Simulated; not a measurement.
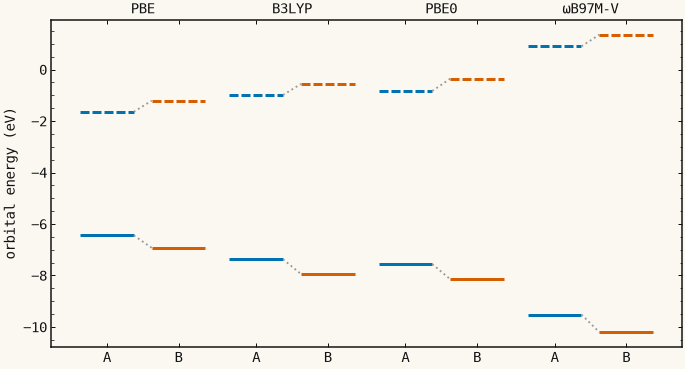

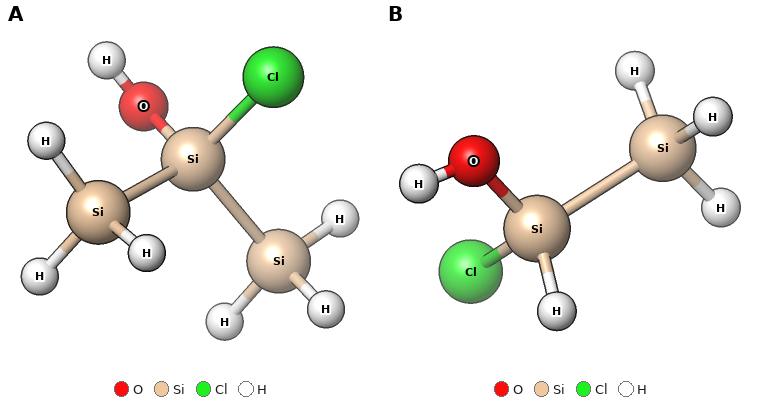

One change: A, Si₃H₇OCl (SMILES O[Si]([SiH3])([SiH3])Cl), becomes B, Si₂H₅OCl (SMILES O[Si@H]([SiH3])Cl). SiH₃ on Si is replaced by H. HOMO (solid) and LUMO (dashed) computed in def2-TZVPP at PBE0-D4/def2-TZVP geometries, both minima by their frequencies, gas phase. Empty levels above zero depend strongly on the basis.

What does the change do to HOMO and LUMO?

PBE: the HOMO falls by 0.48 eV, the LUMO rises by 0.44 eV, and the separation goes from 4.80 to 5.72 eV. B3LYP: the HOMO falls by 0.57 eV, the LUMO rises by 0.43 eV, and the separation goes from 6.38 to 7.38 eV. PBE0: the HOMO falls by 0.58 eV, the LUMO rises by 0.48 eV, and the separation goes from 6.73 to 7.79 eV. ωB97M-V: the HOMO falls by 0.69 eV, the LUMO rises by 0.45 eV, and the separation goes from 10.42 to 11.56 eV.

Do the functionals agree on the effect?

They agree on the direction for both levels; the HOMO shift lies between −0.69 and −0.48 eV and the LUMO shift between 0.43 and 0.48 eV, while the separations themselves differ by up to 5.8 eV between functionals.
